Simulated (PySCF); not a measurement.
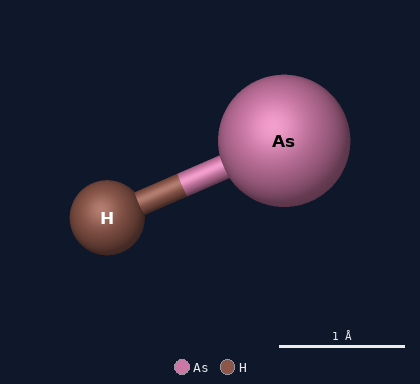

A diatomic species, drawn at its CCSD/def2-SVPD (UHF) bond length. State: charge −1, doublet. Singly occupied orbitals: π↑. Program: PySCF 2.14.0; As def2-SVPD, H def2-SVPD; non-relativistic.

Give the equilibrium distance, the harmonic wavenumber and the dissociation energy to ground-configuration atoms with CCSD(T)/def2-SVPD (UHF); CCSD/def2-SVPD (UHF); PBE0/def2-SVPD (UKS).

The species is AsH⁻.

| level | r_e (Å) | ω_e (cm⁻¹) | D_e (eV) |
| --- | --- | --- | --- |
| CCSD(T)/def2-SVPD (UHF) | 1.549 | 2037 | 3.21 |
| CCSD/def2-SVPD (UHF) | 1.547 | 2049 | 3.17 |
| PBE0/def2-SVPD (UKS) | 1.551 | 2051 | 3.29 |
